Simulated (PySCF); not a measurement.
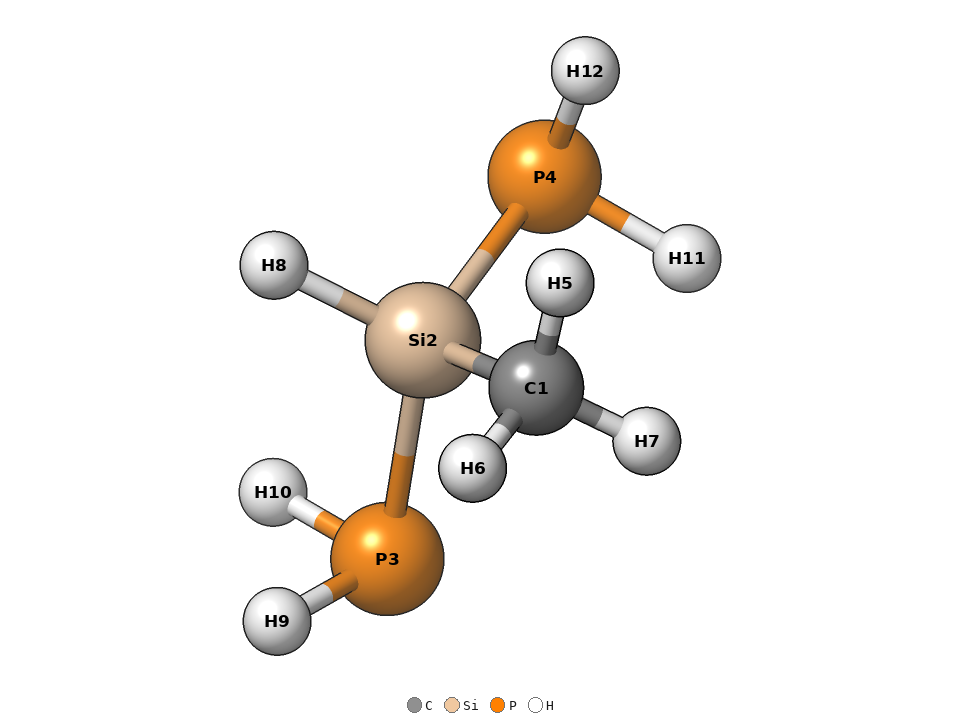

The geometry was computed by an optimisation with PBE0-D3(BJ)/def2-SVP. No frequency run is at hand to confirm it as a minimum. Method: B3LYP/pcJ-1 indirect spin-spin coupling, non-relativistic, gas phase (PySCF 2.14.0). Isotopes: 13C, 1H, 31P, 29Si.

Give the spin–spin coupling constants of these pairs, with the number of bonds between them: P3/H9, P4/H12, C1/P4, C1/P3, Si2/H5, P3/P4, P3/H8, P4/H7.

```tsv
pair	bonds apart	J (Hz)
P3, H9	1	157.2
P4, H12	1	155.7
C1, P4	2	−4.0
C1, P3	2	15.1
Si2, H5	2	5.6
P3, P4	2	47.9
P3, H8	2	−3.0
P4, H7	3	−0.9
```

Run time: the B3LYP/pcJ-1 indirect spin-spin coupling run behind this (12 atoms in its input) took 29 s of wall time on one thread (processor not recorded).
